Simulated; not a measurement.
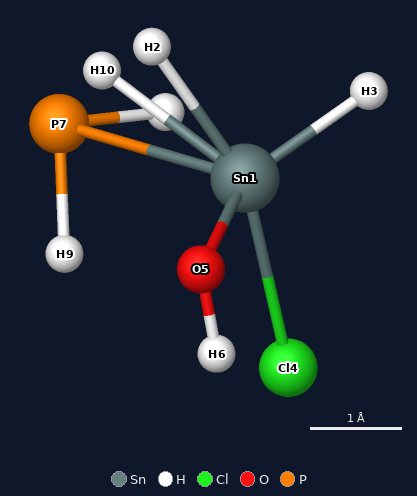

Fig. 1: The structure as given in the input (ball-and-stick view, seen at an oblique angle; atoms are numbered from 1 in the order of the input). Sticks mark near contacts. Bond lengths as drawn: Cl–Sn 2.42 Å, H–O 0.99 Å, H–P 1.44 Å, H–Sn 1.71 to 2.00 Å, O–Sn 1.97 Å and P–Sn 2.82 Å.

**Run report: SnPH₆ClO, molecular dynamics (part 1 of 3)**

System: SnPH₆ClO.
Method: RKS LDA/def2-SVP.

It belongs to a series of runs on one base structure; here: dynamics from the highest image of the converged band. Figures and captions count atoms from 1; the log counts them from 0 in places.

### The input
```yaml
crystal:
  periodic: [false, false, false]
  atoms:
    - { symbol: Sn, position_ang: [0.489772, -0.009744, 0.1749] }
    - { symbol: H, position_ang: [0.707649, -0.422269, 2.046474] }
    - { symbol: H, position_ang: [2.015614, -0.627706, -0.288815] }
    - { symbol: Cl, position_ang: [-0.274975, 1.139689, -1.817195] }
    - { symbol: O, position_ang: [-1.275325, -0.882089, 0.323719] }
    - { symbol: H, position_ang: [-1.746183, -0.536891, -0.470899] }
    - { symbol: P, position_ang: [0.863039, 2.43143, 1.528299] }
    - { symbol: H, position_ang: [1.912201, 2.477797, 0.545112] }
    - { symbol: H, position_ang: [-0.204668, 2.652547, 0.589756] }
    - { symbol: H, position_ang: [0.757674, 0.769838, 1.99275] }
basis:
  gaussian: { orbitals: def2-SVP }
hamiltonian:
  xc: lda
md:
  timestep: 0.5
  n_steps: 200
  ensemble: nve
  temperature: 100.0
  initial_velocities: maxwell_boltzmann
  seed: 8666
```

Launched with:
```bash
dft run input.yaml --threads 2 --pin off --max-ram 3072MiB --backend cpu --events-out ev --progress --plain --runs-dir out
```

### The program's output
```
Engine: dft, aarch64-unknown-linux-gnu
Functional definition: SPW92
  exchange = slater_x
  correlation = pw_c
1184 factors; their error is unknown
mean field evaluation 1: about -29670.6692 eV, gradient 5.9e1 eV
mean field evaluation 2: about -29562.4076 eV, gradient 1.8e2 eV
mean field evaluation 4: about -29676.2492 eV, gradient 2.0e1 eV
mean field evaluation 8: about -29677.4655 eV, gradient 2.5e-1 eV
mean field evaluation 16: about -29677.4409 eV, gradient 6.1e-4 eV
mean field -29677.44088979 eV, -1090.6258366078 hartree, gradient 4.5e-5 eV, S^2 0.000000; 0 other end points of the search recorded, 0 dependent functions left out
the calculation of the forces begins
reference -29677.44092668 eV, -1090.6258379634 hartree; 34, 34 occupied and 72, 72 virtual orbitals, 1184 factors
md step     0: t =     0.00 fs  T =   100.0 K  F+E_penalty+E_count = -29677.44088979 eV  E_kin = 0.103408 eV  conserved = -29677.33748179 eV  (28 SCF iters)
these checks for a lower state are left out or cut short: starts, cluster_reference, orbital_swaps, neighbouring_geometries, increment
1184 factors; their error is unknown
mean field -29677.43877743 eV, -1090.6257589800 hartree, gradient 2.3e-5 eV, S^2 0.000000; 0 other end points of the search recorded, 0 dependent functions left out
the calculation of the forces begins
reference -29677.43881429 eV, -1090.6257603348 hartree; 34, 34 occupied and 72, 72 virtual orbitals, 1184 factors
md step     1: t =     0.50 fs  T =    98.0 K  F+E_penalty+E_count = -29677.43877743 eV  E_kin = 0.101326 eV  conserved = -29677.33745136 eV  (30 SCF iters)
[... from here on the SCF iterations and repeated set-up lines of each step are left out, up to the last step ...]
md step     2: t =     1.00 fs  T =    92.7 K  F+E_penalty+E_count = -29677.43318031 eV  E_kin = 0.095822 eV  conserved = -29677.33735813 eV  (30 SCF iters)
md step     3: t =     1.50 fs  T =    85.4 K  F+E_penalty+E_count = -29677.42557153 eV  E_kin = 0.088336 eV  conserved = -29677.33723572 eV  (30 SCF iters)
md step     4: t =     2.00 fs  T =    78.1 K  F+E_penalty+E_count = -29677.41786292 eV  E_kin = 0.080730 eV  conserved = -29677.33713287 eV  (30 SCF iters)
md step     5: t =     2.50 fs  T =    72.1 K  F+E_penalty+E_count = -29677.41165786 eV  E_kin = 0.074570 eV  conserved = -29677.33708773 eV  (30 SCF iters)
md step     6: t =     3.00 fs  T =    68.2 K  F+E_penalty+E_count = -29677.40767076 eV  E_kin = 0.070564 eV  conserved = -29677.33710646 eV  (30 SCF iters)
md step     7: t =     3.50 fs  T =    66.2 K  F+E_penalty+E_count = -29677.40563004 eV  E_kin = 0.068468 eV  conserved = -29677.33716253 eV  (31 SCF iters)
md step     8: t =     4.00 fs  T =    65.2 K  F+E_penalty+E_count = -29677.40467603 eV  E_kin = 0.067459 eV  conserved = -29677.33721661 eV  (31 SCF iters)
md step     9: t =     4.50 fs  T =    64.5 K  F+E_penalty+E_count = -29677.40396333 eV  E_kin = 0.066724 eV  conserved = -29677.33723939 eV  (31 SCF iters)
md step    10: t =     5.00 fs  T =    63.7 K  F+E_penalty+E_count = -29677.40311668 eV  E_kin = 0.065893 eV  conserved = -29677.33722387 eV  (31 SCF iters)
md step    11: t =     5.50 fs  T =    63.0 K  F+E_penalty+E_count = -29677.40235297 eV  E_kin = 0.065171 eV  conserved = -29677.33718231 eV  (31 SCF iters)
md step    12: t =     6.00 fs  T =    63.0 K  F+E_penalty+E_count = -29677.40230208 eV  E_kin = 0.065166 eV  conserved = -29677.33713568 eV  (31 SCF iters)
md step    13: t =     6.50 fs  T =    64.4 K  F+E_penalty+E_count = -29677.40368032 eV  E_kin = 0.066576 eV  conserved = -29677.33710435 eV  (31 SCF iters)
md step    14: t =     7.00 fs  T =    67.6 K  F+E_penalty+E_count = -29677.40697305 eV  E_kin = 0.069873 eV  conserved = -29677.33710048 eV  (31 SCF iters)
md step    15: t =     7.50 fs  T =    72.6 K  F+E_penalty+E_count = -29677.41223983 eV  E_kin = 0.075114 eV  conserved = -29677.33712562 eV  (31 SCF iters)
md step    16: t =     8.00 fs  T =    79.2 K  F+E_penalty+E_count = -29677.41909633 eV  E_kin = 0.081927 eV  conserved = -29677.33716919 eV  (31 SCF iters)
md step    17: t =     8.50 fs  T =    86.7 K  F+E_penalty+E_count = -29677.42688818 eV  E_kin = 0.089678 eV  conserved = -29677.33721015 eV  (31 SCF iters)
md step    18: t =     9.00 fs  T =    94.6 K  F+E_penalty+E_count = -29677.43502319 eV  E_kin = 0.097799 eV  conserved = -29677.33722428 eV  (29 SCF iters)
md step    19: t =     9.50 fs  T =   102.7 K  F+E_penalty+E_count = -29677.44335592 eV  E_kin = 0.106162 eV  conserved = -29677.33719389 eV  (30 SCF iters)
md step    20: t =    10.00 fs  T =   111.5 K  F+E_penalty+E_count = -29677.45245377 eV  E_kin = 0.115332 eV  conserved = -29677.33712160 eV  (30 SCF iters)
md step    21: t =    10.50 fs  T =   122.3 K  F+E_penalty+E_count = -29677.46354457 eV  E_kin = 0.126508 eV  conserved = -29677.33703687 eV  (29 SCF iters)
md step    22: t =    11.00 fs  T =   136.4 K  F+E_penalty+E_count = -29677.47805328 eV  E_kin = 0.141065 eV  conserved = -29677.33698831 eV  (29 SCF iters)
md step    23: t =    11.50 fs  T =   154.6 K  F+E_penalty+E_count = -29677.49686355 eV  E_kin = 0.159844 eV  conserved = -29677.33701919 eV  (29 SCF iters)
md step    24: t =    12.00 fs  T =   176.5 K  F+E_penalty+E_count = -29677.51966970 eV  E_kin = 0.182527 eV  conserved = -29677.33714246 eV  (29 SCF iters)
md step    25: t =    12.50 fs  T =   200.6 K  F+E_penalty+E_count = -29677.54479278 eV  E_kin = 0.207459 eV  conserved = -29677.33733337 eV  (29 SCF iters)
md step    26: t =    13.00 fs  T =   224.4 K  F+E_penalty+E_count = -29677.56957121 eV  E_kin = 0.232028 eV  conserved = -29677.33754290 eV  (29 SCF iters)
md step    27: t =    13.50 fs  T =   245.0 K  F+E_penalty+E_count = -29677.59111574 eV  E_kin = 0.253394 eV  conserved = -29677.33772216 eV  (29 SCF iters)
md step    28: t =    14.00 fs  T =   260.4 K  F+E_penalty+E_count = -29677.60708263 eV  E_kin = 0.269249 eV  conserved = -29677.33783376 eV  (29 SCF iters)
md step    29: t =    14.50 fs  T =   269.2 K  F+E_penalty+E_count = -29677.61625569 eV  E_kin = 0.278403 eV  conserved = -29677.33785279 eV  (28 SCF iters)
md step    30: t =    15.00 fs  T =   271.9 K  F+E_penalty+E_count = -29677.61890513 eV  E_kin = 0.281139 eV  conserved = -29677.33776623 eV  (28 SCF iters)
md step    31: t =    15.50 fs  T =   270.2 K  F+E_penalty+E_count = -29677.61693611 eV  E_kin = 0.279359 eV  conserved = -29677.33757714 eV  (28 SCF iters)
md step    32: t =    16.00 fs  T =   267.3 K  F+E_penalty+E_count = -29677.61375486 eV  E_kin = 0.276436 eV  conserved = -29677.33731926 eV  (28 SCF iters)
md step    33: t =    16.50 fs  T =   267.5 K  F+E_penalty+E_count = -29677.61367923 eV  E_kin = 0.276615 eV  conserved = -29677.33706397 eV  (27 SCF iters)
md step    34: t =    17.00 fs  T =   274.6 K  F+E_penalty+E_count = -29677.62082656 eV  E_kin = 0.283923 eV  conserved = -29677.33690374 eV  (27 SCF iters)
md step    35: t =    17.50 fs  T =   290.9 K  F+E_penalty+E_count = -29677.63773842 eV  E_kin = 0.300829 eV  conserved = -29677.33690934 eV  (27 SCF iters)
md step    36: t =    18.00 fs  T =   316.5 K  F+E_penalty+E_count = -29677.66435045 eV  E_kin = 0.327261 eV  conserved = -29677.33708913 eV  (27 SCF iters)
md step    37: t =    18.50 fs  T =   348.6 K  F+E_penalty+E_count = -29677.69790913 eV  E_kin = 0.360532 eV  conserved = -29677.33737721 eV  (28 SCF iters)
md step    38: t =    19.00 fs  T =   383.2 K  F+E_penalty+E_count = -29677.73397454 eV  E_kin = 0.396306 eV  conserved = -29677.33766849 eV  (28 SCF iters)
md step    39: t =    19.50 fs  T =   415.9 K  F+E_penalty+E_count = -29677.76798744 eV  E_kin = 0.430110 eV  conserved = -29677.33787714 eV  (28 SCF iters)
md step    40: t =    20.00 fs  T =   443.5 K  F+E_penalty+E_count = -29677.79656320 eV  E_kin = 0.458589 eV  conserved = -29677.33797393 eV  (28 SCF iters)
md step    41: t =    20.50 fs  T =   464.2 K  F+E_penalty+E_count = -29677.81796665 eV  E_kin = 0.479986 eV  conserved = -29677.33798051 eV  (28 SCF iters)
md step    42: t =    21.00 fs  T =   477.6 K  F+E_penalty+E_count = -29677.83184204 eV  E_kin = 0.493908 eV  conserved = -29677.33793370 eV  (28 SCF iters)
md step    43: t =    21.50 fs  T =   484.3 K  F+E_penalty+E_count = -29677.83870470 eV  E_kin = 0.500850 eV  conserved = -29677.33785448 eV  (28 SCF iters)
md step    44: t =    22.00 fs  T =   485.4 K  F+E_penalty+E_count = -29677.83964414 eV  E_kin = 0.501901 eV  conserved = -29677.33774300 eV  (29 SCF iters)
md step    45: t =    22.50 fs  T =   482.3 K  F+E_penalty+E_count = -29677.83631427 eV  E_kin = 0.498719 eV  conserved = -29677.33759561 eV  (28 SCF iters)
md step    46: t =    23.00 fs  T =   477.3 K  F+E_penalty+E_count = -29677.83098017 eV  E_kin = 0.493560 eV  conserved = -29677.33742012 eV  (28 SCF iters)
md step    47: t =    23.50 fs  T =   473.0 K  F+E_penalty+E_count = -29677.82638410 eV  E_kin = 0.489145 eV  conserved = -29677.33723912 eV  (28 SCF iters)
md step    48: t =    24.00 fs  T =   472.2 K  F+E_penalty+E_count = -29677.82537226 eV  E_kin = 0.488287 eV  conserved = -29677.33708506 eV  (28 SCF iters)
md step    49: t =    24.50 fs  T =   477.1 K  F+E_penalty+E_count = -29677.83038150 eV  E_kin = 0.493393 eV  conserved = -29677.33698807 eV  (28 SCF iters)
md step    50: t =    25.00 fs  T =   489.3 K  F+E_penalty+E_count = -29677.84295021 eV  E_kin = 0.505981 eV  conserved = -29677.33696904 eV  (27 SCF iters)
md step    51: t =    25.50 fs  T =   509.0 K  F+E_penalty+E_count = -29677.86337401 eV  E_kin = 0.526338 eV  conserved = -29677.33703561 eV  (27 SCF iters)
md step    52: t =    26.00 fs  T =   535.2 K  F+E_penalty+E_count = -29677.89057517 eV  E_kin = 0.553393 eV  conserved = -29677.33718228 eV  (27 SCF iters)
md step    53: t =    26.50 fs  T =   565.5 K  F+E_penalty+E_count = -29677.92220560 eV  E_kin = 0.584817 eV  conserved = -29677.33738877 eV  (27 SCF iters)
md step    54: t =    27.00 fs  T =   597.0 K  F+E_penalty+E_count = -29677.95498398 eV  E_kin = 0.617360 eV  conserved = -29677.33762352 eV  (27 SCF iters)
md step    55: t =    27.50 fs  T =   626.0 K  F+E_penalty+E_count = -29677.98521827 eV  E_kin = 0.647370 eV  conserved = -29677.33784798 eV  (27 SCF iters)
md step    56: t =    28.00 fs  T =   649.3 K  F+E_penalty+E_count = -29678.00942067 eV  E_kin = 0.671393 eV  conserved = -29677.33802720 eV  (27 SCF iters)
md step    57: t =    28.50 fs  T =   664.1 K  F+E_penalty+E_count = -29678.02486399 eV  E_kin = 0.686726 eV  conserved = -29677.33813809 eV  (27 SCF iters)
md step    58: t =    29.00 fs  T =   669.0 K  F+E_penalty+E_count = -29678.02994823 eV  E_kin = 0.691778 eV  conserved = -29677.33817031 eV  (27 SCF iters)
md step    59: t =    29.50 fs  T =   663.6 K  F+E_penalty+E_count = -29678.02435812 eV  E_kin = 0.686240 eV  conserved = -29677.33811765 eV  (27 SCF iters)
md step    60: t =    30.00 fs  T =   649.0 K  F+E_penalty+E_count = -29678.00913619 eV  E_kin = 0.671166 eV  conserved = -29677.33796984 eV  (29 SCF iters)
md step    61: t =    30.50 fs  T =   627.7 K  F+E_penalty+E_count = -29677.98679517 eV  E_kin = 0.649075 eV  conserved = -29677.33771977 eV  (27 SCF iters)
md step    62: t =    31.00 fs  T =   603.4 K  F+E_penalty+E_count = -29677.96136554 eV  E_kin = 0.623977 eV  conserved = -29677.33738852 eV  (27 SCF iters)
md step    63: t =    31.50 fs  T =   581.2 K  F+E_penalty+E_count = -29677.93801621 eV  E_kin = 0.600968 eV  conserved = -29677.33704856 eV  (27 SCF iters)
md step    64: t =    32.00 fs  T =   565.9 K  F+E_penalty+E_count = -29677.92195451 eV  E_kin = 0.585147 eV  conserved = -29677.33680752 eV  (28 SCF iters)
md step    65: t =    32.50 fs  T =   561.0 K  F+E_penalty+E_count = -29677.91683811 eV  E_kin = 0.580083 eV  conserved = -29677.33675529 eV  (28 SCF iters)
md step    66: t =    33.00 fs  T =   567.2 K  F+E_penalty+E_count = -29677.92345649 eV  E_kin = 0.586546 eV  conserved = -29677.33691060 eV  (27 SCF iters)
md step    67: t =    33.50 fs  T =   582.4 K  F+E_penalty+E_count = -29677.93943966 eV  E_kin = 0.602227 eV  conserved = -29677.33721262 eV  (27 SCF iters)
md step    68: t =    34.00 fs  T =   602.1 K  F+E_penalty+E_count = -29677.96013979 eV  E_kin = 0.622582 eV  conserved = -29677.33755759 eV  (28 SCF iters)
md step    69: t =    34.50 fs  T =   621.1 K  F+E_penalty+E_count = -29677.98016119 eV  E_kin = 0.642309 eV  conserved = -29677.33785170 eV  (28 SCF iters)
md step    70: t =    35.00 fs  T =   635.1 K  F+E_penalty+E_count = -29677.99478945 eV  E_kin = 0.656748 eV  conserved = -29677.33804097 eV  (28 SCF iters)
md step    71: t =    35.50 fs  T =   640.9 K  F+E_penalty+E_count = -29678.00086809 eV  E_kin = 0.662758 eV  conserved = -29677.33811048 eV  (28 SCF iters)
md step    72: t =    36.00 fs  T =   637.3 K  F+E_penalty+E_count = -29677.99710655 eV  E_kin = 0.659041 eV  conserved = -29677.33806585 eV  (28 SCF iters)
md step    73: t =    36.50 fs  T =   624.8 K  F+E_penalty+E_count = -29677.98405013 eV  E_kin = 0.646130 eV  conserved = -29677.33792023 eV  (28 SCF iters)
md step    74: t =    37.00 fs  T =   605.6 K  F+E_penalty+E_count = -29677.96390175 eV  E_kin = 0.626209 eV  conserved = -29677.33769254 eV  (28 SCF iters)
md step    75: t =    37.50 fs  T =   582.9 K  F+E_penalty+E_count = -29677.94021850 eV  E_kin = 0.602805 eV  conserved = -29677.33741396 eV  (28 SCF iters)
md step    76: t =    38.00 fs  T =   561.1 K  F+E_penalty+E_count = -29677.91738279 eV  E_kin = 0.580248 eV  conserved = -29677.33713494 eV  (28 SCF iters)
md step    77: t =    38.50 fs  T =   544.3 K  F+E_penalty+E_count = -29677.89978874 eV  E_kin = 0.562873 eV  conserved = -29677.33691529 eV  (28 SCF iters)
md step    78: t =    39.00 fs  T =   535.8 K  F+E_penalty+E_count = -29677.89090593 eV  E_kin = 0.554106 eV  conserved = -29677.33679978 eV  (27 SCF iters)
md step    79: t =    39.50 fs  T =   537.5 K  F+E_penalty+E_count = -29677.89257665 eV  E_kin = 0.555778 eV  conserved = -29677.33679815 eV  (27 SCF iters)
md step    80: t =    40.00 fs  T =   549.2 K  F+E_penalty+E_count = -29677.90485033 eV  E_kin = 0.567965 eV  conserved = -29677.33688530 eV  (28 SCF iters)
md step    81: t =    40.50 fs  T =   569.9 K  F+E_penalty+E_count = -29677.92635791 eV  E_kin = 0.589336 eV  conserved = -29677.33702176 eV  (29 SCF iters)
md step    82: t =    41.00 fs  T =   597.4 K  F+E_penalty+E_count = -29677.95492045 eV  E_kin = 0.617743 eV  conserved = -29677.33717732 eV  (28 SCF iters)
md step    83: t =    41.50 fs  T =   629.2 K  F+E_penalty+E_count = -29677.98803201 eV  E_kin = 0.650689 eV  conserved = -29677.33734258 eV  (28 SCF iters)
md step    84: t =    42.00 fs  T =   662.9 K  F+E_penalty+E_count = -29678.02304690 eV  E_kin = 0.685527 eV  conserved = -29677.33752012 eV  (28 SCF iters)
md step    85: t =    42.50 fs  T =   695.7 K  F+E_penalty+E_count = -29678.05716687 eV  E_kin = 0.719456 eV  conserved = -29677.33771115 eV  (28 SCF iters)
md step    86: t =    43.00 fs  T =   724.8 K  F+E_penalty+E_count = -29678.08744520 eV  E_kin = 0.749543 eV  conserved = -29677.33790266 eV  (28 SCF iters)
md step    87: t =    43.50 fs  T =   747.5 K  F+E_penalty+E_count = -29678.11100735 eV  E_kin = 0.772947 eV  conserved = -29677.33805999 eV  (28 SCF iters)
md step    88: t =    44.00 fs  T =   761.5 K  F+E_penalty+E_count = -29678.12557277 eV  E_kin = 0.787439 eV  conserved = -29677.33813416 eV  (28 SCF iters)
md step    89: t =    44.50 fs  T =   766.0 K  F+E_penalty+E_count = -29678.13018160 eV  E_kin = 0.792102 eV  conserved = -29677.33807941 eV  (27 SCF iters)
```

Time and hardware: a run of the LDA/def2-SVP dynamics calculation behind this (10 atoms in its input) took 4.4 min (wall time) on 2 threads of Arm Neoverse V2, with a peak memory of 0.14 GiB. The host was shared, so the time is rough. The program was a development build.
